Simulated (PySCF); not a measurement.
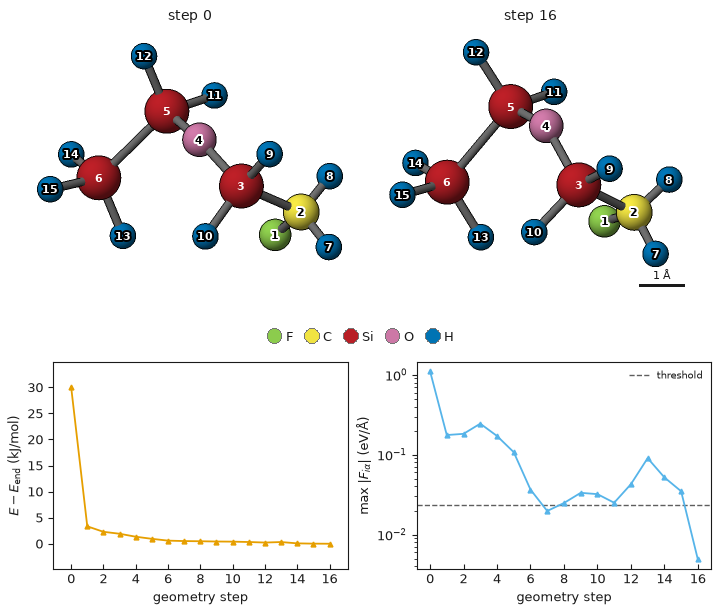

First and last geometry of a relaxation of CH₉FOSi₃, with the history of the run. Style: ball-and-stick. Shown at a tilt.

The start comes from GFN2-xTB.

Computed with PBE0-D3(BJ)/def2-SVP geometry optimisation, gas phase (PySCF). 

### Read the history and describe the run.

It converged. Over 16 geometry steps the energy falls by 30.1 kJ/mol. The largest force component goes from 1.1 to 0.0049 eV/Å. The forces were under the threshold at step 7 (counted from 0), but the run went on from there. The atom that moves furthest after the best rigid fit is H13 (0.44 Å). Largest moves by element: H 0.44 Å, F 0.41 Å, O 0.36 Å, Si 0.24 Å, C 0.18 Å. Among the contacts that change: Si3–O4 1.607 → 1.656 Å, Si5–Si6 2.303 → 2.349 Å, Si3–H10 1.460 → 1.494 Å, O4–Si5 1.644 → 1.672 Å. Among the angles between lasting bonds that change: Si3–O4–Si5 154.3° → 138.4°, Si6–Si5–H12 117.2° → 109.9°, O4–Si5–H12 100.5° → 107.3°. Among other motions, groups turn about O4–Si5 by about 25°, Si3–O4 by about 25°.

```
step  E − E(0), kJ/mol  largest force component, eV/Å
   0              0.00                         1.1118
   1            -26.76                         0.1763
   2            -27.81                         0.1825
   3            -28.18                         0.2448
   4            -28.76                         0.1716
   5            -29.16                         0.1076
   6            -29.50                         0.0366
   7            -29.59                         0.0197
   8            -29.62                         0.0248
   9            -29.67                         0.0333
  10            -29.70                         0.0321
  11            -29.77                         0.0250
  12            -29.87                         0.0427
  13            -29.78                         0.0906
  14            -30.03                         0.0520
  15            -30.08                         0.0349
  16            -30.10                         0.0049
```

Run time: the PBE0-D3(BJ)/def2-SVP geometry optimisation behind this (15 atoms in its input) needed 2.1 min of wall time on one thread (processor not recorded).
